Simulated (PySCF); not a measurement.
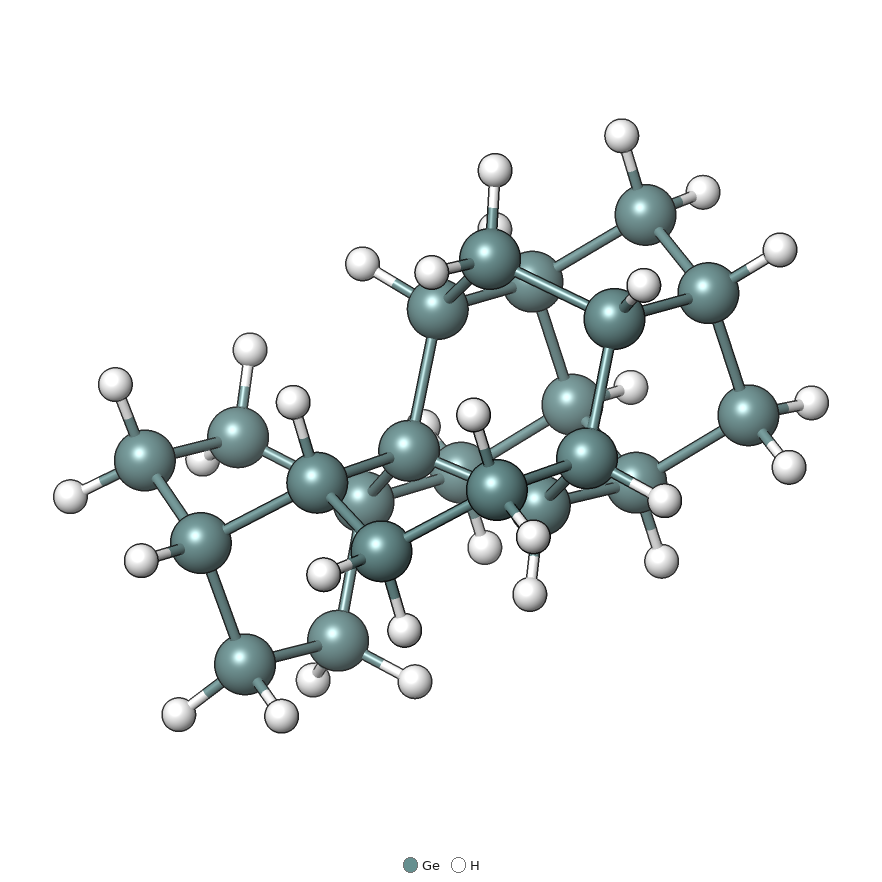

Computed geometry: GFN2-xTB optimisation. No frequency run is at hand to confirm it as a minimum. Method: PBE/def2-SVP, gas phase (PySCF 2.14.0). Excitations: vertical, linear response.

> Estimate the HOMO–LUMO gap.

3.66 eV.

> Give the dipole moment at this level.

0.11 D.

> Give the mean static polarisability at this level.

728.2 bohr³.

> What is the HOMO energy (Kohn–Sham orbital)?

−5.84 eV.

The geometry is semi-empirical. Around Ge such bond lengths and angles can be off by a tenth of an ångström or more and by several degrees, and values that hang on the shape move with them.

Run time: the TDDFT PBE/def2-SVP run behind this (52 atoms in its input) took 3.2 min (wall time) on 4 threads of Arm Neoverse N1, with a peak memory of 3.3 GiB. The host was shared, so the time is rough.
